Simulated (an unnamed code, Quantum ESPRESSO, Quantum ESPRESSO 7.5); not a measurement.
**1T-SiSe2, 1 layer against a metal electrode**

Aim: potential against charge for 1T-SiSe2, 1 layer facing a metal electrode, and the capacitance that follows.

Main program and level: Quantum ESPRESSO 7.5; plane-wave DFT, LDA, GBRV ultrasoft pseudopotentials (geometry by the unnamed code with PAW datasets; geometry under PBE).

**1. Starting point**

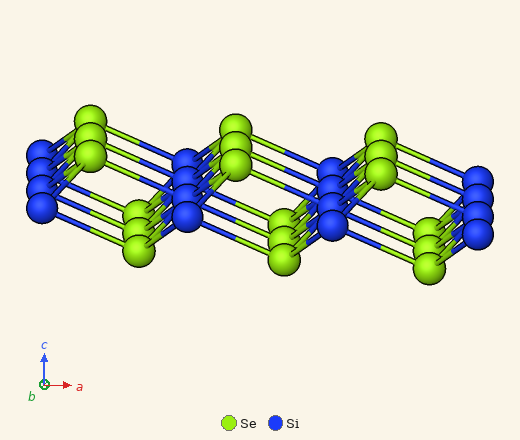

Start, viewed nearly edge on; selenium green, silicon blue. 3×3×1 cells are drawn. Some periodic images of atoms are drawn too.

The cell holds 3 atoms: 2 Se and 1 Si. Its edges and angles: a = 3.510 Å, b = 3.510 Å, c = 17.808 Å, α = 90.0°, β = 90.0°, γ = 120.0°. It derives from SiSe2. Vacuum lies along c.

This sheet is a model structure: its symmetry is held, and its stability is not tested here.

**2. Geometry from the unnamed code**

A relaxation in the unnamed code fixes the structure of this slab for the runs on it.

Contents of input.yaml:

```yaml
crystal:
  lattice:
    - [3.51, 0.0, 0.0]
    - [-1.755, 3.0397491673, 0.0]
    - [0.0, 0.0, 17.8080497781]
  atoms:
    - { symbol: Se, position: [0.6666666667, 0.3333333333, 0.4492350426] }
    - { symbol: Si, position: [0.0, 0.0, 0.5] }
    - { symbol: Se, position: [0.3333333333, 0.6666666667, 0.5507649574] }
kpoints:
  mp_grid: { grid: [12, 12, 1] }
hamiltonian:
  xc: pbe
scf:
  occupations: { method: fermi_dirac, width: 0.05 }
  convergence: { dr2_threshold: 1.0e-08 }
efield:
  axis: 3
  dipole_correction: true
  ramp_position: 0.97
  ramp_width: 0.04
relax:
  f_tol: 0.01
  cell: { fix: [c, alpha, beta] }
output:
  write_potential: true
  write_density: true
  volumetric_format: npy
```

On the command line:

```bash
> dft run input.yaml --threads 4 --pin off --max-ram 8192MiB --backend cpu --events-out ev --progress --plain --runs-dir out
```

Numbers of over 12 decimals in the logs are rounded to 6 here.

The log of the run:

```text
Warning: relax.cell: scf.convergence.dr2_threshold = 1e-8 eV is looser than the 3e-10 eV advised for a relaxation that steers and ends on the stress (1e-10 eV for each atom of the cell: 3). What an SCF threshold leaves in a stress goes as its square root, and in the free energy as the threshold itself, and one threshold admits the most on a small cell: [figures from the program's tests cut] Set scf.convergence.dr2_threshold to 3e-10 eV or tighter. The threshold is an SCF's pass mark: one that does not reach it within its budget of iterations ends unconverged, or closes short of it on a stop that the run arms, and scf.convergence.dr2_threshold's page says what that costs each kind of run
Engine: dft, aarch64-unknown-linux-gnu
Pseudopotentials: kind: paw
Pseudopotential: Se, paw, valence charge 16, recommended cutoff 420 eV (normal), Se.paw
Pseudopotential: Si, paw, valence charge 4, recommended cutoff 420 eV (normal), Si.paw
Functional definition: PBE
  parameter kappa = 0.804
  parameter beta = 0.066725
  exchange = pbe_x(kappa = kappa, mu = beta*pi^2/3)
  correlation = pbe_c(beta = beta)
Crystal: 3 atoms, lattice volume = 190.003 Å³
Basis set: ecut = 420 eV, 3689 PW (Γ), exchange–correlation on 48×48×240 points (8 copies of the dense FFT grid, shifted against one another)
Bands: 22, of which v1, the nominal top of the filled ones, is band 18 counted from 1 (17 counted from 0)
Symmetry: 6 space group operations
k-points: 19 of 144 (time reversal used)
Non-local potential: Se, projectors of the file, l = 0: 2, l = 1: 2, l = 2: 3, l = 3: 1
Non-local potential: Si, projectors of the file, l = 0: 2, l = 1: 2, l = 2: 2
PAW form: soft (Blöchl's): semilocal exchange-correlation on the pseudo side does not see the compensation charge
PAW one-centre angular grid: Se, 590 points (default); XC on 64 Gauss nodes
PAW one-centre angular grid: Si, 110 points (default); XC on 64 Gauss nodes
Initial density: superposition of atomic densities (neutral atoms: chi_scale 0, normalization atom), corrected by the library's trained network
Initial wavefunctions: pseudopotential atomic-orbital guess
Functional: x = pbe(κ = 0.804, μ = 0.219515), c = pbe(β = 0.066725)
SCF iter   1: F=—  HF=-11571.200659 eV  |F-HF|=—  |Δ(HF+E_count)|=         —  Δρ=2.78e-3  dr2=1.37e-2  ethr=1.77e-3  p=-0.000 e·Å  D=-1.58e-4 V/Å  ΔV_dip=0.00 eV  dr2_dipole=8.84e-12  V_vac-E_F(+/−)=4.49/4.49 eV  ⟨swp⟩=8.3  Hψ=2488  notcnv=0
efield: sawtooth ramp at fractional position 0.9700 (set: `efield.ramp_position`, or a place that a band, a saddle search or an elastic batch's reference lends), width 0.0400; the density the first Hamiltonian is built on has a dipole p = -0.000 e·Å; the dipole correction subtracts the counter field D = -1.58e-4 V/Å, which shifts the + side's vacuum level by +0.00 eV against the − side's; the planar-averaged density in the ramp window peaks in size at 2.0e-5 e/Å³
preconditioner: auto → none  [insulator: Δε(μ)=1.001 eV  Ē_g=11.479 eV  σ=0.050 eV  W_gap=1.00  n_scr=16 (ndim 8)  ℏωp=10.8 eV  f_vac=0.692  D(μ)=0.00/eV (n_scr^D=0)  ε∞_Penn≈1.9]
SCF iter   2: F=—  HF=-11571.198030 eV  |F-HF|=—  |Δ(HF+E_count)|=   2.63e-3  Δρ=1.18e-3  dr2=1.83e-3  ethr=3.81e-5  p=-0.000 e·Å  D=-1.56e-4 V/Å  ΔV_dip=0.00 eV  dr2_dipole=2.72e-7  V_vac-E_F(+/−)=4.46/4.46 eV  ⟨swp⟩=3.4  Hψ=918  notcnv=0
SCF iter   3: F=—  HF=-11571.199566 eV  |F-HF|=—  |Δ(HF+E_count)|=   1.54e-3  Δρ=4.22e-4  dr2=4.21e-4  ethr=5.09e-6  p=0.000 e·Å  D=3.35e-4 V/Å  ΔV_dip=-0.01 eV  dr2_dipole=2.54e-6  V_vac-E_F(+/−)=4.53/4.54 eV  ⟨swp⟩=3.7  Hψ=867  notcnv=0
SCF iter   4: F=—  HF=-11571.199704 eV  |F-HF|=—  |Δ(HF+E_count)|=   1.38e-4  Δρ=1.30e-4  dr2=9.36e-5  ethr=1.17e-6  p=-0.001 e·Å  D=-8.16e-4 V/Å  ΔV_dip=0.01 eV  dr2_dipole=1.54e-5  V_vac-E_F(+/−)=4.53/4.51 eV  ⟨swp⟩=2.3  Hψ=592  notcnv=0
SCF iter   5: F=—  HF=-11571.199734 eV  |F-HF|=—  |Δ(HF+E_count)|=   2.96e-5  Δρ=9.06e-5  dr2=1.07e-4  ethr=2.60e-7  p=0.001 e·Å  D=1.12e-3 V/Å  ΔV_dip=-0.02 eV  dr2_dipole=2.74e-5  V_vac-E_F(+/−)=4.52/4.54 eV  ⟨swp⟩=3.2  Hψ=642  notcnv=0
SCF iter   6: F=—  HF=-11571.199720 eV  |F-HF|=—  |Δ(HF+E_count)|=   1.36e-5  Δρ=3.23e-5  dr2=5.93e-6  ethr=2.60e-7  p=-0.000 e·Å  D=-1.98e-4 V/Å  ΔV_dip=0.00 eV  dr2_dipole=9.95e-7  V_vac-E_F(+/−)=4.53/4.53 eV  ⟨swp⟩=2.0  Hψ=483  notcnv=0
SCF iter   7: F=—  HF=-11571.199732 eV  |F-HF|=—  |Δ(HF+E_count)|=   1.16e-5  Δρ=9.00e-6  dr2=2.69e-7  ethr=1.65e-8  p=-0.000 e·Å  D=-1.62e-5 V/Å  ΔV_dip=0.00 eV  dr2_dipole=1.86e-8  V_vac-E_F(+/−)=4.53/4.53 eV  ⟨swp⟩=2.2  Hψ=532  notcnv=0
SCF iter   8: F=—  HF=-11571.199732 eV  |F-HF|=—  |Δ(HF+E_count)|=   6.22e-8  Δρ=5.09e-6  dr2=7.79e-8  ethr=7.48e-10  p=0.000 e·Å  D=8.74e-6 V/Å  ΔV_dip=-0.00 eV  dr2_dipole=5.32e-10  V_vac-E_F(+/−)=4.53/4.53 eV  ⟨swp⟩=3.0  Hψ=860  notcnv=0
SCF iter   9: F=—  HF=-11571.199732 eV  |F-HF|=—  |Δ(HF+E_count)|=   7.20e-8  Δρ=2.25e-6  dr2=1.62e-8  ethr=2.16e-10  p=0.000 e·Å  D=1.22e-5 V/Å  ΔV_dip=-0.00 eV  dr2_dipole=1.05e-10  V_vac-E_F(+/−)=4.53/4.53 eV  ⟨swp⟩=2.0  Hψ=760  notcnv=0
SCF iter  10: F=-11571.199731 eV  HF=-11571.199731 eV  |F-HF|=7.06e-10  |Δ(HF+E_count)|=   1.73e-8  Δρ=3.89e-7  dr2=4.57e-10  ethr=2.78e-11  p=0.000 e·Å  D=1.38e-5 V/Å  ΔV_dip=-0.00 eV  dr2_dipole=3.01e-13  V_vac-E_F(+/−)=4.53/4.53 eV  ⟨swp⟩=10.2  Hψ=2957  notcnv=0
SCF 1 converged in 10 iterations: F = -11571.199731 eV  dr2 = 4.57e-10
  greatest PAW one-centre occupation: 1.000 electrons in one spin orbital (limit 2), on the Se atom at site 2 (counted from 0), in its partial waves of l = 2
relax step   1: F+E_penalty+E_count = -11571.19973149 eV  Δ(F+E_penalty+E_count) = +0.000e0 eV  max|allowed force component| = 6.942e0 eV/Å  Δτ_max = 0.0000 Å  P = +12.917 GPa  Ω = 190.003 Å³  fix = [c, alpha, beta]  reactions: c +10.584 GPa  (10 SCF iters, accepted)
Crystal: 3 atoms, lattice volume = 194.822 Å³
Basis set: ecut = 420 eV, 3761 PW (Γ), exchange–correlation on 48×48×240 points (8 copies of the dense FFT grid, shifted against one another)
Initial density: handed on by an earlier stage of this run
Initial wavefunctions: those handed on with the density
iter 1 solved again at ethr=7.50e-4 eV; its pass at ethr=3.10e-3 eV (dr2=2.70e-1 eV) is discarded
SCF iter   1: F=—  HF=-11573.669448 eV  |F-HF|=—  |Δ(HF+E_count)|=         —  Δρ=8.23e-3  dr2=2.65e-1  ethr=7.50e-4  p=-0.000 e·Å  D=-1.32e-5 V/Å  ΔV_dip=0.00 eV  dr2_dipole=1.04e-9  V_vac-E_F(+/−)=4.90/4.90 eV  ⟨swp⟩=1.6  Hψ=2807  notcnv=0
[...]
SCF iter   8: F=—  HF=-11574.717452 eV  |F-HF|=—  |Δ(HF+E_count)|=   1.09e-7  Δρ=4.48e-6  dr2=2.00e-8  ethr=2.17e-9  p=-0.000 e·Å  D=-1.63e-5 V/Å  ΔV_dip=0.00 eV  dr2_dipole=2.29e-9  V_vac-E_F(+/−)=5.69/5.69 eV  ⟨swp⟩=2.6  Hψ=542  notcnv=0
SCF iter   9: F=-11574.717452 eV  HF=-11574.717452 eV  |F-HF|=2.10e-9  |Δ(HF+E_count)|=   1.10e-9  Δρ=9.44e-7  dr2=2.45e-9  ethr=2.78e-11  p=-0.000 e·Å  D=-9.06e-6 V/Å  ΔV_dip=0.00 eV  dr2_dipole=5.71e-10  V_vac-E_F(+/−)=5.69/5.69 eV  ⟨swp⟩=9.9  Hψ=2628  notcnv=0
SCF 3 converged in 9 iterations: F = -11574.717452 eV  dr2 = 2.45e-9
relax step   3: F+E_penalty+E_count = -11574.71745200 eV  Δ(F+E_penalty+E_count) = -1.118e0 eV  max|allowed force component| = 1.768e0 eV/Å  Δτ_max = 0.1945 Å  P = +1.940 GPa  Ω = 193.548 Å³  energy of the carried Pulay correction = -1.439e-4 eV  fix = [c, alpha, beta]  reactions: c +3.788 GPa  (9 SCF iters, accepted)
[...]
relax step   4: F+E_penalty+E_count = -11574.91975040 eV  Δ(F+E_penalty+E_count) = -2.023e-1 eV  max|allowed force component| = 5.431e-1 eV/Å  Δτ_max = 0.1956 Å  P = +0.117 GPa  Ω = 183.461 Å³  energy of the carried Pulay correction = +2.727e-4 eV  fix = [c, alpha, beta]  reactions: c -1.410 GPa  (8 SCF iters, accepted)
[...]
relax step   5: F+E_penalty+E_count = -11574.96299860 eV  Δ(F+E_penalty+E_count) = -4.325e-2 eV  max|allowed force component| = 1.083e-1 eV/Å  Δτ_max = 0.0590 Å  P = +0.223 GPa  Ω = 188.983 Å³  energy of the carried Pulay correction = +4.191e-5 eV  fix = [c, alpha, beta]  reactions: c +0.265 GPa  (9 SCF iters, accepted)
[...]
relax step   6: F+E_penalty+E_count = -11574.96409152 eV  Δ(F+E_penalty+E_count) = -1.093e-3 eV  max|allowed force component| = 1.568e-2 eV/Å  Δτ_max = 0.0073 Å  P = -0.054 GPa  Ω = 190.081 Å³  energy of the carried Pulay correction = -3.187e-6 eV  fix = [c, alpha, beta]  reactions: c -0.036 GPa  (8 SCF iters, accepted)
[...]
relax step   7: F+E_penalty+E_count = -11574.96417498 eV  Δ(F+E_penalty+E_count) = -8.346e-5 eV  max|allowed force component| = 8.639e-4 eV/Å  Δτ_max = 0.0007 Å  P = +0.000 GPa  Ω = 189.781 Å³  energy of the carried Pulay correction = +9.101e-6 eV  fix = [c, alpha, beta]  reactions: c +0.004 GPa  (6 SCF iters, accepted)
Initial wavefunctions: pseudopotential atomic-orbital guess (no wavefunctions were taken with the density)
iter 1 solved again at ethr=4.00e-7 eV; its pass at ethr=3.10e-3 eV (dr2=1.44e-4 eV) is discarded
SCF iter   1: F=—  HF=-11574.964141 eV  |F-HF|=—  |Δ(HF+E_count)|=         —  Δρ=1.14e-6  dr2=2.55e-9  ethr=4.00e-7  p=0.000 e·Å  D=1.99e-6 V/Å  ΔV_dip=-0.00 eV  dr2_dipole=2.09e-10  V_vac-E_F(+/−)=5.40/5.40 eV  ⟨swp⟩=4.3  Hψ=3537  notcnv=0
efield: sawtooth ramp at fractional position 0.9700 (set: `efield.ramp_position`, or a place that a band, a saddle search or an elastic batch's reference lends), width 0.0400; the density the first Hamiltonian is built on has a dipole p = 0.000 e·Å; the dipole correction subtracts the counter field D = 1.99e-6 V/Å, which shifts the + side's vacuum level by -0.00 eV against the − side's; the planar-averaged density in the ramp window peaks in size at 4.8e-6 e/Å³
eigensolver tolerance schedule: the retry pair's looser diagonalisation over-reported the residual by 56413.75 of it (diagonalisation noise at an unbounded share of the residual, at the tolerance the schedule requests for it); recorded, not acted on — ethr = c·dr2/N_el stays at c = 1.0e-1
preconditioner: auto → none  [insulator: Δε(μ)=0.492 eV  Ē_g=9.989 eV  σ=0.050 eV  W_gap=0.98  n_scr=10 (ndim 8)  ℏωp=10.8 eV  f_vac=0.641  D(μ)=0.02/eV (n_scr^D=0)  ε∞_Penn≈2.2]
SCF iter   2: F=—  HF=-11574.964169 eV  |F-HF|=—  |Δ(HF+E_count)|=   2.75e-5  Δρ=1.01e-6  dr2=1.04e-8  ethr=7.08e-12  p=0.000 e·Å  D=1.20e-5 V/Å  ΔV_dip=-0.00 eV  dr2_dipole=2.53e-9  V_vac-E_F(+/−)=5.40/5.40 eV  ⟨swp⟩=14.6  Hψ=3575  notcnv=0
SCF iter   3: F=-11574.964169 eV  HF=-11574.964169 eV  |F-HF|=4.34e-9  |Δ(HF+E_count)|=   1.01e-9  Δρ=6.63e-7  dr2=3.82e-9  ethr=7.08e-12  p=-0.000 e·Å  D=-1.21e-6 V/Å  ΔV_dip=0.00 eV  dr2_dipole=1.18e-9  V_vac-E_F(+/−)=5.40/5.40 eV  ⟨swp⟩=7.0  Hψ=2410  notcnv=0
SCF 8 converged in 3 iterations: F = -11574.964169 eV  dr2 = 3.82e-9
relax step   8: F+E_penalty+E_count = -11574.96416890 eV  Δ(F+E_penalty+E_count) = +6.085e-6 eV  max|allowed force component| = 8.589e-4 eV/Å  Δτ_max = 0.0000 Å  P = -0.002 GPa  Ω = 189.781 Å³  fix = [c, alpha, beta]  reactions: c +0.002 GPa  stress off target by 4.53e-3 GPa on what of the cell is left free  SCF on the basis re-selected at this cell (its energy is not comparable with the rows above)  (3 SCF iters)
basis re-selected at this cell: Δ(F+E_penalty+E_count) = +6.085e-6 eV, ΔP = -0.002 GPa vs the last step (what re-selecting the basis moved, of the pressure what is left beyond the Pulay correction that the steps carried, after the strain that the cell walked since its last selection, with what the two solves' SCF thresholds leave and, on support functions, any second-order correction that the steps lacked; it is no m [...]
SCF converged after 3 iterations
Free energy (F): -11574.964169 eV
Harris-Foulkes:  -11574.964169 eV  (|F-HF|=4.34e-9)
Internal energy: -11574.963843 eV  (E = F + TS)
E sigma→0 (E₀):  -11574.964006 eV
Entropy (-TS):   -0.000326 eV (-0.109 meV/atom)
Fermi energy:    -0.757557 eV
Dipole field:    D = 0.000046 V/Å  (p = 0.000048 e·Å, saw-weighted, corrected)
Work function:   Φ+ = 5.3955 eV   Φ− = 5.3963 eV
Levels:          The Fermi level and band energies are counted from a zero that moves with the ramp; work functions are not
--- Per-component energies (eV) ---
  E_band       = -1067.015599
  E_kinetic    = 279.835025
  E_local      = -21821.934104  (includes V_loc(G=0)·N_el)
  E_nonlocal   = -1167.895478
  E_hartree    = 10725.729070
  E_xc         = -264.388141
  E_vxc        = -244.255324  (∫ρ·V_xc dr)
  E_paw        = -4334.911477  (= ΣΔE_a)
  E_vpaw       = 435.778150  (= ΣTr[D̂ρ^β])
  E_aug_tail   = -0.001199  (compensation charges beyond the density's cutoff)
  E_efield     = 0.000000  (sawtooth field / dipole correction)
  E_vefield    = -0.000296  (∫n·V_field dr)
  E_ewald      = 5008.602460
  E_smearing   = -0.000326  (= −TS)
  E_closure    = -0.000000  (closes the sum)
  Σ components = -11574.964169   (vs F -11574.964169, Δ=0.00e0)
--- Forces (eV/Å), atoms counted from 1 ---
  atom   1  Se     0.00000000    -0.00000000    -0.00086305
  atom   2  Si     0.00000000     0.00000000     0.00001542
  atom   3  Se     0.00000000     0.00000000     0.00083527
  max |Σ_I F_I| component: 1.24e-5 eV/Å
--- Stress (GPa, compression-positive) ---
       -0.004534       0.000000      -0.000000
       -0.000000      -0.004534       0.000000
       -0.000000       0.000000       0.002074
  P = ⅓ Tr σ = -0.0023 GPa (-0.023 kbar)
--- Band table (eV; the first three rows and the last of 19) ---
  k-point 0: bands = [... 14 lower, -1.5328, -1.5328, -1.3405, -1.3405, 1.2127, 2.4724, 3.3101, 3.3101]
  k-point 1: bands = [... 14 lower, -2.3839, -2.0096, -1.6808, -1.0745, 1.7471, 2.8455, 3.3229, 3.4799]
  k-point 2: bands = [... 14 lower, -2.6593, -2.6155, -2.2844, -1.0291, 1.6819, 3.0907, 3.9396, 4.2840]
  k-point 18: bands = [... 14 lower, -5.7373, -5.3108, -2.2342, -2.2342, 1.0165, 4.4879, 4.4880, 5.5265]
--- Relaxed structure (7 steps of the walk, 7 accepted, 1 SCFs on fresh bases) ---
  F+E_penalty+E_count = -11574.96416890 eV   max|allowed force component| = 8.589e-4 eV/Å   (the final SCF, on the basis selected at the relaxed cell)
  cell:  # Å, volume = 189.7813 Å³
    - [3.507949, -1.5181315617302052e-19, 0]
    - [-1.753974, 3.037973, 0]
    - [0, 0, 17.8080497781]
  atoms:
    - { symbol: Se, position: [0.666667, 0.333333, 0.419321] }
    - { symbol: Si, position: [0, 0, 0.500000] }
    - { symbol: Se, position: [0.333333, 0.666667, 0.580679] }
```

Run time: 16 s. Hardware: 4 threads of Arm Neoverse V1, shared host; peak memory 0.47 GiB; 60 s of CPU time.

Step by step:

```
step  energy less that of the first step (eV)  largest force component (eV/Å)  pressure (GPa)  volume (Å³)
   1                                   0.0000                          6.9424           12.92       190.00
   2                                  -2.4000                          4.0342            5.90       194.82
   3                                  -3.5177                          1.7681            1.94       193.55
   4                                  -3.7200                          0.5431            0.12       183.46
   5                                  -3.7633                          0.1083            0.22       188.98
   6                                  -3.7644                          0.0157           -0.05       190.08
   7                                  -3.7644                          0.0009            0.00       189.78
  8*                                  -3.7644                          0.0009            0.00       189.78
```

Relaxation steps marked * repeat the geometry before them on a plane-wave basis chosen anew for their cell, so energy and pressure can jump there.

Forces are held to the 6 operations that the run works with; a distortion that breaks them can't arise in this run.

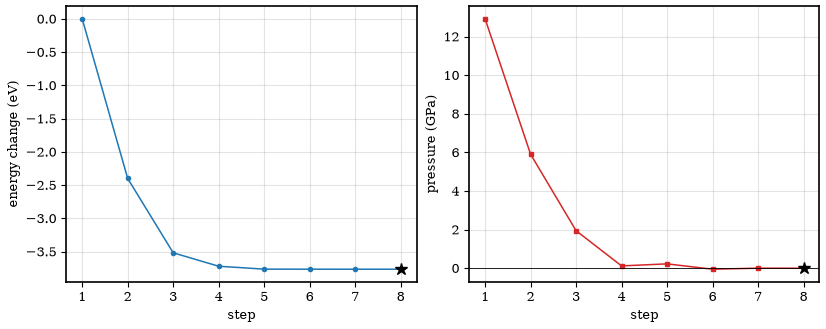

Energy and pressure along the relaxation. Stars mark steps on a basis chosen anew.

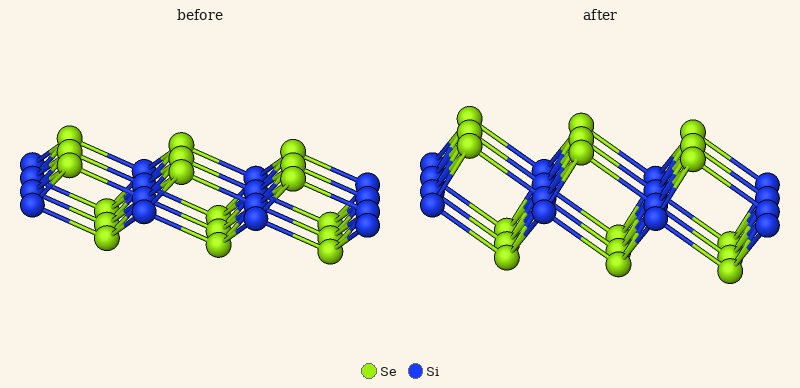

The structure before and after the relaxation, drawn at the same scale.

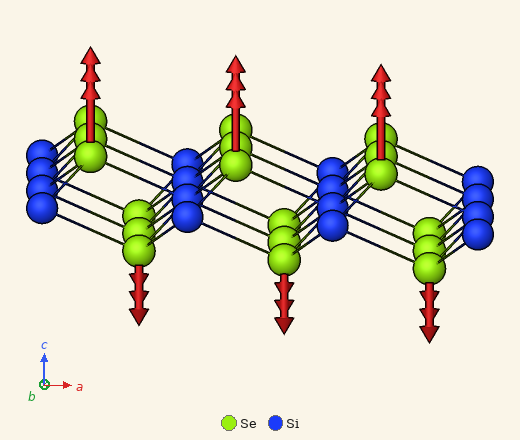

Displacements in the relaxation, exaggerated, measured against the changing cell; the longest in the cell stands for 0.53 Å. 3×3×1 cells are drawn. Some periodic images of atoms are drawn too.

```
cell as run  before  after  change
      a (Å)   3.510  3.508  -0.1 %
      b (Å)   3.510  3.508  -0.1 %
```

The atoms that moved most (Å, along periodic axes as changes of fractional coordinates times the final cell, across vacuum about the mean position):

```
atom     dx     dy      dz  length
 Se1  0.000  0.000  -0.533   0.533
 Se3  0.000  0.000   0.533   0.533
```

Final coordinates:

```xyz
3
Lattice="3.5079 0.0000 0.0000 -1.7540 3.0380 0.0000 0.0000 0.0000 17.8080" Properties=species:S:1:pos:R:3
Se    1.7540    1.0127    7.4673
Si    0.0000    0.0000    8.9040
Se    0.0000    2.0253   10.3408
```

Read from the output:

- free energy: -11574.9642 eV
- energy at zero smearing: -11574.9640 eV
- Fermi energy: -0.7576 eV
- gap by band count: 0.4924 eV
- symmetry operations: 6
- dipole along the normal: 4.84e-5 e·Å
- vacuum level at the upper face over a Fermi level inside the gap: 5.396 eV
- vacuum level at the lower face over a Fermi level inside the gap: 5.396 eV

(Part 1 of 5 ends here.)

[Logs are printed without paths, hosts, clocks, repeated set-up lines and the standing remarks that a program may print on its own settings, such as how far it seeks lower states.]

[Hosts, paths, dates, database ids (printed as entryN), source tags and the programs' standing remarks are cut or masked in the printed files.]

[Maps of the electrostatic potential energy from the unnamed code leave out the sawtooth potential of an applied field or a dipole correction, so their vacuum need not be flat; planar profiles and work functions include it.]
